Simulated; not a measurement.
## What LiZnF3 (model cell, started as cubic perovskite with Zn in the octahedra) distorts into

Which phase does LiZnF3 (model cell, started as cubic perovskite with Zn in the octahedra) fall into along its unstable mode, and how much energy does it gain?

Calculated with an electronic-structure code; DFT PBEsol, scalar-relativistic, plane waves, PAW; PAW set soft_1.

The structure was built from a prototype and need not be the compound's stable phase.

## (1) The structure

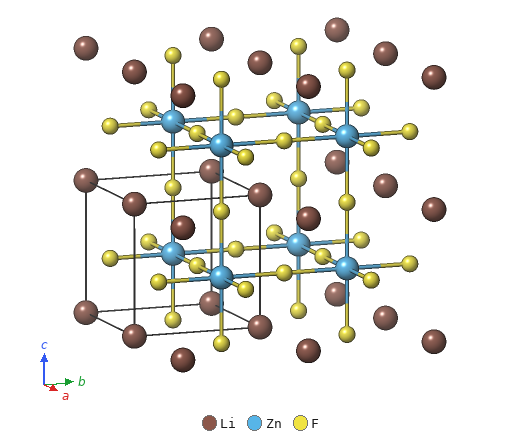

Start, viewed slightly off an axis; lithium brown, zinc blue, fluorine yellow. 2×2×2 cells are drawn. Some periodic images of atoms are drawn too.

As a file:

```cif
data_structure
_symmetry_space_group_name_H-M 'P 1'
_symmetry_Int_Tables_number 1
_cell_length_a 3.9677
_cell_length_b 3.9677
_cell_length_c 3.9677
_cell_angle_alpha 90.000
_cell_angle_beta 90.000
_cell_angle_gamma 90.000
_cell_volume 62.46
loop_
_atom_site_label
_atom_site_type_symbol
_atom_site_fract_x
_atom_site_fract_y
_atom_site_fract_z
_atom_site_occupancy
Li1 Li 0.00000 0.00000 0.00000 1
Zn2 Zn 0.50000 0.50000 0.50000 1
F3 F 0.50000 0.50000 0.00000 1
F4 F 0.50000 0.00000 0.50000 1
F5 F 0.00000 0.50000 0.50000 1
```

## (2) The dispersion

The cell comes from relaxations at this level that are not shown. Stability and thermal properties need the whole zone. Linear response on a 4×4×4 q mesh gives force constants as far as a supercell of that size would, and the tensors from the zone-centre run are typed in so that the long-range dipole term is interpolated apart.

File input.yaml:

```yaml
crystal:
  lattice:
    - [3.9677040432, 0.0, 0.0]
    - [0.0, 3.9677040432, 0.0]
    - [0.0, 0.0, 3.9677040432]
  atoms:
    - { symbol: Li, position: [0.0, 0.0, 0.0] }
    - { symbol: Zn, position: [0.5, 0.5, 0.5] }
    - { symbol: F, position: [0.5, 0.5, 0.0] }
    - { symbol: F, position: [0.5, 0.0, 0.5] }
    - { symbol: F, position: [0.0, 0.5, 0.5] }
kpoints:
  mp_grid: { grid: [8, 8, 8] }
hamiltonian:
  xc: pbesol
  pseudopotentials: { kind: paw, paw: { folder: soft_1 }, xc_functional: pbe }
scf:
  occupations: { method: fixed }
output:
  eigenvalues: true
phonons:
  method: dfpt
  qmesh: [4, 4, 4]
  temperatures: { t_max: 1000, t_step: 50 }
  qpath:
    path:
      - [[0.0, 0.0, 0.0], [0.0, 0.5, 0.0], [0.5, 0.5, 0.0], [0.0, 0.0, 0.0], [0.5, 0.5, 0.5], [0.0, 0.5, 0.0]]
      - [[0.5, 0.5, 0.5], [0.5, 0.5, 0.0]]
    npoints: 10
  non_analytic_term:
    high_frequency_dielectric_tensor: [[2.29, 0.0, 0.0], [0.0, 2.29, 0.0], [0.0, 0.0, 2.29]]
    born_effective_charges:
      - { species: Li, tensor: [[1.2076, 0.0, 0.0], [0.0, 1.2076, 0.0], [0.0, 0.0, 1.2076]] }
      - { species: Zn, tensor: [[2.2074, 0.0, 0.0], [0.0, 2.2074, 0.0], [0.0, 0.0, 2.2074]] }
      - { species: F, tensor: [[-0.8576, 0.0, 0.0], [0.0, -0.8576, 0.0], [0.0, 0.0, -1.6999]] }
      - { species: F, tensor: [[-0.8576, 0.0, 0.0], [0.0, -1.6999, 0.0], [0.0, 0.0, -0.8576]] }
      - { species: F, tensor: [[-1.6999, 0.0, 0.0], [0.0, -0.8576, 0.0], [0.0, 0.0, -0.8576]] }
    source: "zone-centre run at this cell"
```

Command:

```
> dft run input.yaml --threads 4 --pin off --max-ram 16384MiB --backend cpu --events-out ev --progress --plain --runs-dir out
```

Numbers of over 12 decimals in the logs are rounded to 6 here.

The program printed:

```text
Engine: dft, x86_64-unknown-linux-gnu
Pseudopotentials: kind: paw
Pseudopotential: Li, paw, valence charge 3, recommended cutoff 420 eV (normal), soft_1/Li.paw
Pseudopotential: Zn, paw, valence charge 12, recommended cutoff 420 eV (normal), soft_1/Zn.paw
Pseudopotential: F, paw, valence charge 7, recommended cutoff 420 eV (normal), soft_1/F.paw
Functional definition: PBEsol
  exchange = pbesol_x
  correlation = pbesol_c
Crystal: 5 atoms, lattice volume = 62.462 Å³
Basis set: ecut = 420 eV, 1213 PW (Γ), exchange–correlation on 54×54×54 points (8 copies of the dense FFT grid, shifted against one another)
Bands: 23, of which v1, the nominal top of the filled ones, is band 18 counted from 1 (17 counted from 0)
Symmetry: 48 space group operations
k-points: 35 of 512
Non-local potential: Li, projectors of the file, l = 0: 3, l = 1: 2, l = 2: 1
Non-local potential: Zn, projectors of the file, l = 0: 2, l = 1: 2, l = 2: 3, l = 3: 1
Non-local potential: F, projectors of the file, l = 0: 2, l = 1: 2, l = 2: 1
PAW form: soft (Blöchl's): semilocal exchange-correlation on the pseudo side does not see the compensation charge
PAW frozen core: Zn, regenerated for the run's functional, and the local potential with it (the file was generated under x = pbe(κ = 0.804, μ = 0.219515), c = pbe(β = 0.066725))
PAW frozen core: F, regenerated for the run's functional, and the local potential with it (the file was generated under x = pbe(κ = 0.804, μ = 0.219515), c = pbe(β = 0.066725))
PAW one-centre angular grid: Li, 110 points (default); XC on 64 Gauss nodes
PAW one-centre angular grid: Zn, 590 points (default); XC on 64 Gauss nodes
PAW one-centre angular grid: F, 110 points (default); XC on 64 Gauss nodes
Initial density: superposition of atomic densities (chi_scale 0.1, normalization cell, long waves kept (reshape's long-wave potential 0.03 eV rms))
Initial wavefunctions: pseudopotential atomic-orbital guess
Functional: x = pbesol(κ = 0.804, μ = 0.123457), c = pbesol(β = 0.046)
SCF iter   1: F=—  HF=-5893.265848 eV  |F-HF|=—  |Δ(HF+E_count)|=         —  Δρ=1.82e-1  dr2=1.26e1  ethr=3.10e-3  ⟨swp⟩=4.3  Hψ=3681  notcnv=0  defer=69
preconditioner: auto → Resta (q_TF=auto, 2.489 Å⁻¹)  ε∞=3.7  [insulator: Δε(μ)=2.900 eV  Ē_g=16.802 eV  n_scr=18 (ndim 8)  ℏωp=27.4 eV  f_vac=0.010  ε∞_Penn≈3.7]
SCF iter   2: F=—  HF=-5888.911449 eV  |F-HF|=—  |Δ(HF+E_count)|=    4.35e0  Δρ=4.01e-2  dr2=8.04e-1  ethr=3.10e-3  ⟨swp⟩=3.0  Hψ=2324  notcnv=0  defer=85
SCF iter   3: F=—  HF=-5888.465744 eV  |F-HF|=—  |Δ(HF+E_count)|=   4.46e-1  Δρ=2.14e-2  dr2=3.11e-1  ethr=2.23e-3  ⟨swp⟩=2.0  Hψ=1640  notcnv=0  defer=97
SCF iter   4: F=—  HF=-5888.415332 eV  |F-HF|=—  |Δ(HF+E_count)|=   5.04e-2  Δρ=1.06e-2  dr2=2.82e-2  ethr=8.64e-4  ⟨swp⟩=2.4  Hψ=1364  notcnv=0  defer=96
SCF iter   5: F=—  HF=-5888.447899 eV  |F-HF|=—  |Δ(HF+E_count)|=   3.26e-2  Δρ=6.99e-3  dr2=1.81e-2  ethr=7.84e-5  ⟨swp⟩=2.9  Hψ=1691  notcnv=0  defer=100
SCF iter   6: F=—  HF=-5888.441583 eV  |F-HF|=—  |Δ(HF+E_count)|=   6.32e-3  Δρ=3.16e-3  dr2=3.30e-3  ethr=5.02e-5  ⟨swp⟩=2.2  Hψ=1318  notcnv=0  defer=100
SCF iter   7: F=—  HF=-5888.441177 eV  |F-HF|=—  |Δ(HF+E_count)|=   4.07e-4  Δρ=6.68e-4  dr2=1.96e-4  ethr=9.16e-6  ⟨swp⟩=2.1  Hψ=1344  notcnv=0  defer=101
SCF iter   8: F=—  HF=-5888.441201 eV  |F-HF|=—  |Δ(HF+E_count)|=   2.38e-5  Δρ=8.66e-5  dr2=6.00e-6  ethr=5.43e-7  ⟨swp⟩=2.0  Hψ=1350  notcnv=0  defer=101
SCF iter   9: F=—  HF=-5888.441202 eV  |F-HF|=—  |Δ(HF+E_count)|=   1.92e-6  Δρ=2.42e-5  dr2=2.68e-7  ethr=1.67e-8  ⟨swp⟩=2.4  Hψ=1296  notcnv=0  defer=36
SCF iter  10: F=—  HF=-5888.441203 eV  |F-HF|=—  |Δ(HF+E_count)|=   1.70e-7  Δρ=2.29e-6  dr2=2.65e-9  ethr=7.43e-10  ⟨swp⟩=2.0  Hψ=1370  notcnv=0  defer=35
SCF iter  11: F=—  HF=-5888.441203 eV  |F-HF|=—  |Δ(HF+E_count)|=   3.82e-9  Δρ=4.82e-7  dr2=1.03e-10  ethr=7.37e-12  ⟨swp⟩=2.0  Hψ=1394  notcnv=0  defer=35
SCF iter  12: F=-5888.441203 eV  HF=-5888.441203 eV  |F-HF|=1.36e-11  |Δ(HF+E_count)|=  2.53e-10  Δρ=1.08e-7  dr2=7.15e-12  ethr=1.00e-12  ⟨swp⟩=11.1  Hψ=4647  notcnv=0
SCF 1 converged in 12 iterations: F = -5888.441203 eV  dr2 = 7.15e-12
  greatest PAW one-centre occupation: 0.999 electrons in one spin orbital (limit 2), on the Li atom at site 0 (counted from 0), in its partial waves of l = 0
NSCF: frozen V_eff on 35 k-points
NSCF: frozen V_eff on 125 k-points
DFPT response loops at q = (0, 0, 0) (fractional): preconditioner auto → none (the input reference at scf.mixing.eps_inf says where Resta's filter doesn't serve); β = 0.50; Broyden in place of MSR1
NSCF: frozen V_eff on 400 k-points
DFPT response loops at q = (0, 0, 0.25) (fractional): mixed as the last ones told, above
NSCF: frozen V_eff on 250 k-points
DFPT response loops at q = (0, 0, -0.5) (fractional): mixed as the last ones told, above
NSCF: frozen V_eff on 640 k-points
DFPT response loops at q = (0, 0.25, 0.25) (fractional): mixed as the last ones told, above
NSCF: frozen V_eff on 400 k-points
DFPT response loops at q = (0, 0.25, -0.5) (fractional): mixed as the last ones told, above
NSCF: frozen V_eff on 250 k-points
DFPT response loops at q = (0, -0.5, -0.5) (fractional): mixed as the last ones told, above
NSCF: frozen V_eff on 1024 k-points
DFPT response loops at q = (0.25, 0.25, 0.25) (fractional): mixed as the last ones told, above
NSCF: frozen V_eff on 640 k-points
DFPT response loops at q = (0.25, 0.25, -0.5) (fractional): mixed as the last ones told, above
NSCF: frozen V_eff on 400 k-points
DFPT response loops at q = (0.25, -0.5, -0.5) (fractional): mixed as the last ones told, above
NSCF: frozen V_eff on 250 k-points
DFPT response loops at q = (-0.5, -0.5, -0.5) (fractional): mixed as the last ones told, above
SCF converged after 12 iterations
Free energy (F): -5888.441203 eV
Harris-Foulkes:  -5888.441203 eV  (|F-HF|=1.36e-11)
Internal energy: -5888.441203 eV  (E = F + TS)
E sigma→0 (E₀):  -5888.441203 eV
Fermi energy:    2.616982 eV
--- Per-component energies (eV) ---
  E_band       = -217.983533
  E_kinetic    = 753.081377
  E_local      = -4452.989431  (includes V_loc(G=0)·N_el)
  E_nonlocal   = 1073.921020
  E_hartree    = 1712.264893
  E_xc         = -312.712639
  E_vxc        = -354.652487  (∫ρ·V_xc dr)
  E_paw        = -2481.889139  (= ΣΔE_a)
  E_vpaw       = -661.875802  (= ΣTr[D̂ρ^β])
  E_aug_tail   = 0.002100  (compensation charges beyond the density's cutoff)
  E_ewald      = -2181.044068
  E_core_change = 0.924684  (= ΣΔE_core)
  E_smearing   = -0.000000  (= −TS)
  E_closure    = -0.000000  (closes the sum)
  Σ components = -5888.441203   (vs F -5888.441203, Δ=0.00e0)
--- Band table (eV; the first three rows and the last of 35) ---
  k-point 0: bands = [... 14 lower, 0.1672, 0.2433, 0.2433, 0.2433, 5.6968, 10.1296, 13.4353, 13.4353, ... 1 higher]
  k-point 1: bands = [... 14 lower, 0.2010, 0.2898, 0.2898, 0.3809, 5.9815, 10.2676, 12.5777, 13.3930, ... 1 higher]
  k-point 2: bands = [... 14 lower, 0.2220, 0.4316, 0.4316, 0.6652, 6.7213, 10.4838, 11.6454, 13.2884, ... 1 higher]
  k-point 34: bands = [... 14 lower, 0.7927, 0.7927, 2.6170, 2.6170, 10.5318, 11.9437, 11.9437, 11.9437, ... 1 higher]
--- Phonons (Γ-DFPT): 4 representative perturbations + reference (Σ response iterations 15) ---
  ASR residual: 2.630e-4 → 0.000e0 eV/Å²; symmetrization residual: 1.250e-6 eV/Å²
  ASR residual per site (eV/Å²): 1.99e-4 2.63e-4 9.51e-5 9.51e-5 9.51e-5
  Γ frequencies (cm⁻¹): -231.11 -231.11 -231.11 -40.21 -40.21 -40.21 0.00 0.00 0.00 187.72 187.72 187.72 488.99 488.99 488.99
--- Phonons (arbitrary-q DFPT): 10 irreducible q on the 4×4×4 mesh ---
  q = [0.0000, 0.0000, 0.0000] (star 1, of the zone-centre solve; hermiticity 1.77e-7, symmetrization 2.91e-13): -231.11 -231.11 -231.11 -40.21 -40.21 -40.21 -0.00 0.00 0.00 187.72 187.72 187.72 488.99 488.99 488.99
  q = [0.0000, 0.0000, 0.2500] (star 6, 9 solved perturbations in 1560 linear systems a pass and spin channel, the states on 200 of 512 k-point pairs; hermiticity 1.65e-7, symmetrization 3.34e-13): -223.70 -223.70 -45.45 -45.45 17.03 70.75 70.75 118.39 163.57 173.61 173.61 254.73 487.56 487.56 548.97
  q = [0.0000, 0.0000, -0.5000] (star 3, 9 solved perturbations in 975 linear systems a pass and spin channel, the states on 125 of 512 k-point pairs; hermiticity 2.11e-7, symmetrization 4.63e-13): -215.31 -215.31 -58.87 -58.87 46.16 131.60 131.60 135.66 135.66 167.61 180.31 291.32 486.09 486.09 520.18
  q = [0.0000, 0.2500, 0.2500] (star 12, 9 solved perturbations in 2460 linear systems a pass and spin channel, the states on 320 of 512 k-point pairs; hermiticity 1.49e-7, symmetrization 6.98e-14): -220.16 -214.75 -118.56 -103.16 48.37 61.93 109.43 137.35 159.88 171.33 247.42 269.53 433.43 486.22 559.94
  q = [0.0000, 0.2500, -0.5000] (star 12, 15 solved perturbations on 200 of 512 k-point pairs; hermiticity 2.08e-7, symmetrization 4.53e-14): -212.63 -204.04 -158.33 -122.13 25.14 110.96 126.37 130.04 163.28 199.53 266.24 300.45 405.14 484.84 548.27
  q = [0.0000, -0.5000, -0.5000] (star 3, 9 solved perturbations in 975 linear systems a pass and spin channel, the states on 125 of 512 k-point pairs; hermiticity 2.18e-7, symmetrization 1.91e-13): -208.06 -208.06 -189.19 -161.13 78.70 78.70 118.22 174.01 174.01 221.67 310.51 310.51 350.37 483.56 545.69
  q = [0.2500, 0.2500, 0.2500] (star 8, 4 solved perturbations in 1376 linear systems a pass and spin channel, the states on 512 of 512 k-point pairs; hermiticity 1.88e-7, symmetrization 2.23e-13): -219.12 -219.12 -123.93 -116.69 -91.62 -91.62 162.95 162.95 163.82 237.87 237.87 279.80 431.85 431.85 572.46
  q = [0.2500, 0.2500, -0.5000] (star 12, 9 solved perturbations in 2460 linear systems a pass and spin channel, the states on 320 of 512 k-point pairs; hermiticity 1.70e-7, symmetrization 1.04e-13): -218.15 -201.10 -184.21 -134.42 -107.37 -85.71 163.35 192.82 205.86 223.59 272.35 296.31 391.07 430.26 568.89
  q = [0.2500, -0.5000, -0.5000] (star 6, 9 solved perturbations in 1560 linear systems a pass and spin channel, the states on 200 of 512 k-point pairs; hermiticity 1.44e-7, symmetrization 2.73e-13): -212.19 -212.19 -206.67 -161.47 -119.24 -119.24 192.98 218.55 218.55 245.25 294.08 294.08 350.10 412.82 571.61
  q = [-0.5000, -0.5000, -0.5000] (star 1, 4 solved perturbations in 350 linear systems a pass and spin channel, the states on 125 of 512 k-point pairs; hermiticity 5.00e-8, symmetrization 1.64e-13): -220.18 -220.18 -220.18 -161.80 -161.80 -161.80 256.31 256.31 256.31 264.55 264.55 264.55 349.82 349.82 578.83
  sum rule: each row above includes the acoustic sum rule's correction from the zone centre's row sums; it moved no ω² by more than (2.79 cm⁻¹)²
  mesh force constants: q→R imaginary residual 7.26e-19; ASR residual 2.630e-4 → 0.000e0 eV/Å²; symmetrization residual 8.882e-15 eV/Å²
  interpolated dispersion: 63 rows × 15 modes
  density of states and harmonic sums: on the 16×16×16 q-mesh, interpolated from the force constants of a 4×4×4 supercell (with the dipole–dipole term of supplied tensors)
  largest difference from the sums on the solved wave vectors: F 6.65e-2 eV, S 8.86e-5 and C_V 2.21e-5 eV/K
  zero-point energy: 0.167330 eV/cell   skipped modes (ω ≤ 0): 853, of them read as no rigid motion or as one in doubt: 850 (5.177e0 modes/cell left out, lowest -231.11 cm⁻¹)   left out of the sums: 3.45e-1 of the cell's modes: C_V's classical limit lies that fraction below 3 k_B per atom; for a crystal, a wire or a layer, F and S can be off by more, and a phonons.interpolated_qmesh denser along its periods is the remedy for the sampling
```

Run time: 6.4 min. Hardware: 4 threads of Intel Xeon Platinum 8375C at 2.90GHz (Ice Lake), shared host; peak memory 2 GiB.

The column dr2 measures how far the density is from self-consistency, as an energy; F and HF (Harris–Foulkes) agree once it is small.

This step gave:

```
gap on the k-mesh                                       : 3.080 eV
volume per atom                                         : 12.49 Å³
sum-rule residual before enforcement                    : 2.63e-4 eV/Å²
lowest frequency on the path                            : -231.1 cm⁻¹
point group                                             : m-3m
highest frequency on the path or at a solved wavevector : 578.8 cm⁻¹
highest optical mode at the zone centre (no LO-TO term) : 489.0 cm⁻¹
lowest optical zone-centre mode                         : -231.1 cm⁻¹
lowest mode on the q mesh (acoustic modes at Γ apart)   : -231.1 cm⁻¹
```

Frequencies (cm⁻¹) solved at each irreducible wavevector; negative means imaginary. Frequencies by wavevector, by row:

```csv
q in reciprocal lattice units,star,mode 1,mode 2,mode 3,mode 4,mode 13,mode 14,mode 15
0 0 0,1,-231.1,-231.1,-231.1,-40.2,489,489,489
0 0 0.25,6,-223.7,-223.7,-45.5,-45.5,487.6,487.6,549
0 0 -0.5,3,-215.3,-215.3,-58.9,-58.9,486.1,486.1,520.2
0 0.25 0.25,12,-220.2,-214.8,-118.6,-103.2,433.4,486.2,559.9
0 0.25 -0.5,12,-212.6,-204,-158.3,-122.1,405.1,484.8,548.3
0 -0.5 -0.5,3,-208.1,-208.1,-189.2,-161.1,350.4,483.6,545.7
0.25 0.25 0.25,8,-219.1,-219.1,-123.9,-116.7,431.9,431.9,572.5
0.25 0.25 -0.5,12,-218.2,-201.1,-184.2,-134.4,391.1,430.3,568.9
0.25 -0.5 -0.5,6,-212.2,-212.2,-206.7,-161.5,350.1,412.8,571.6
-0.5 -0.5 -0.5,1,-220.2,-220.2,-220.2,-161.8,349.8,349.8,578.8
```

Interpolated from a 4×4×4 q mesh, with the LO-TO term (at Γ the limit along the path; where Γ stands inside the path, tables give the limit on arrival). The phonon branches at the labelled points (cm⁻¹):

```csv
point,branch 1,branch 2,branch 3,branch 4,branch 12,branch 13,branch 14,branch 15
Γ,-231,-231,-40,-40,239,489,489,571
X,-215,-215,-59,-59,291,486,486,520
M,-208,-208,-189,-161,310,350,484,546
Γ,-231,-231,-40,-40,239,489,489,571
R,-220,-220,-220,-162,264,350,350,579
X,-215,-215,-59,-59,291,486,486,520
jump to R,-220,-220,-220,-162,264,350,350,579
M,-208,-208,-189,-161,310,350,484,546
```

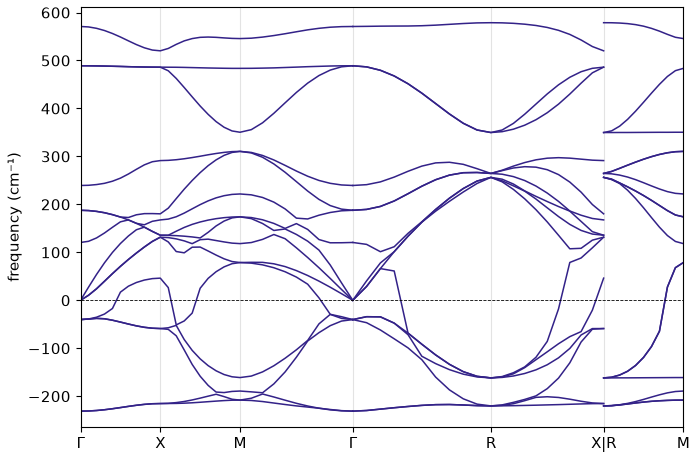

Phonon branches along the path.

Symmetry leaves 10 wavevectors to solve. The lowest mode among them, the acoustic zeros apart, lies at Γ and is imaginary, 231.1i cm⁻¹, so the energy falls along it.

## (3) The mode frozen in, largest atomic shift 0 Å

The mode followed lies at q = (-0.5, -0.5, -0.5) with frequency 220.2i cm⁻¹ and is 3-fold degenerate, one of the unstable modes though not the softest. At small amplitude the distorted cell has space group no. 139 by a symmetry search on the positions. The undistorted cell that holds it gives the zero of energy on the same k mesh.

System of this step: LiZnF3 (model cell, started as cubic perovskite with Zn in the octahedra). It takes space group Pm-3m (No. 221, cubic). Conventional cell: a = 3.968 Å, b = 3.968 Å, c = 3.968 Å, α = 90.00°, β = 90.00°, γ = 90.00°. Nearest to Li lie 12 F at 2.81 Å. Nearest to Zn lie 6 F at 1.98 Å. F has 2 Zn at 1.98 Å nearest. Farther neighbours and most contacts between anions are not listed.

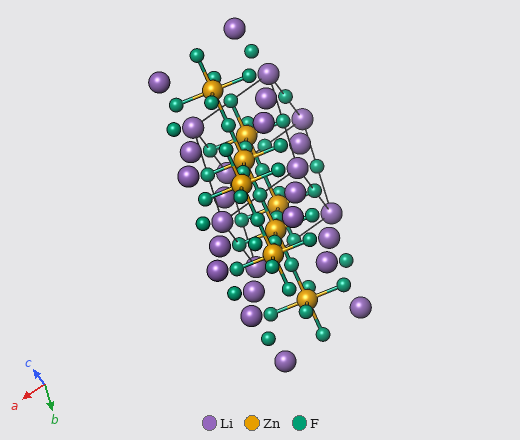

The cell of this step (lithium purple, zinc orange, fluorine teal). Bonds to atoms that aren't drawn are left out. 1×2×2 cells are drawn. Some periodic images of atoms are drawn too.

File input.yaml:

```yaml
crystal:
  lattice:
    - [3.9677040432, 3.9677040432, 0.0]
    - [3.9677040432, 0.0, 3.9677040432]
    - [3.9677040432, 0.0, -3.9677040432]
  atoms:
    - { symbol: Li, position: [0.0, 0.0, 0.0] }
    - { symbol: Li, position: [0.0, 0.5, 0.5] }
    - { symbol: Zn, position: [0.5, 0.25, 0.75] }
    - { symbol: Zn, position: [0.5, 0.75, 0.25] }
    - { symbol: F, position: [0.5, 0.0, 0.0] }
    - { symbol: F, position: [0.5, 0.5, 0.5] }
    - { symbol: F, position: [0.0, 0.5, 0.0] }
    - { symbol: F, position: [0.0, 0.0, 0.5] }
    - { symbol: F, position: [0.5, 0.0, 0.5] }
    - { symbol: F, position: [0.5, 0.5, 0.0] }
kpoints:
  mp_grid: { grid: [6, 6, 6] }
hamiltonian:
  xc: pbesol
  pseudopotentials: { kind: paw, paw: { folder: soft_1 }, xc_functional: pbe }
scf:
  occupations: { method: gaussian, width: 0.02 }
output:
  forces: true
  stress: true
  eigenvalues: true
```

The program printed:

```text
[...]
Crystal: 10 atoms, lattice volume = 124.925 Å³
Basis set: ecut = 420 eV, 2421 PW (Γ), exchange–correlation on 80×80×80 points (8 copies of the dense FFT grid, shifted against one another)
Bands: 46, of which v1, the nominal top of the filled ones, is band 36 counted from 1 (35 counted from 0)
Symmetry: 96 space group operations
[...]
k-points: 16 of 216
[...]
k-point 0: bands = [... 32 lower, 0.7927, 0.7927, 2.6170, 2.6170, 5.6968, 10.1296, 10.5318, 11.9437, ... 3 higher]
  k-point 1: bands = [... 32 lower, 0.7061, 0.7484, 2.4406, 2.4406, 6.0672, 10.3178, 10.4885, 11.0662, ... 3 higher]
  k-point 2: bands = [... 32 lower, 0.8965, 0.8965, 1.9958, 1.9958, 6.9795, 9.4134, 10.7822, 11.1086, ... 3 higher]
  k-point 15: bands = [... 32 lower, 0.6220, 0.6832, 1.5066, 2.2932, 8.6709, 9.4272, 9.5021, 9.8123, ... 3 higher]
[key lines of the parts left out:]
SCF converged after 10 iterations
Free energy (F): -11776.882432 eV
Fermi energy:    4.156968 eV
P = ⅓ Tr σ = -0.0068 GPa (-0.068 kbar)
```

The job ended after 1.6 s (4 threads; peak memory 0.54 GiB; 5.3 s of CPU time).

Numbers from this step:

| Quantity | Value |
| --- | --- |
| pressure | -0.006791 GPa |
| energy from the undistorted cell | 0 meV/atom |

At this level the gap is 3.08 eV on the k-mesh of the self-consistent run, which can miss the band edges.

(Continued in part 2 of 3.)

[Logs are printed without paths, hosts, clocks, repeated set-up lines and the standing remarks that a program may print on its own settings, such as how far it seeks lower states.]

[Hosts, paths, dates, database ids (printed as entryN), source tags and the programs' standing remarks are cut or masked in the printed files.]
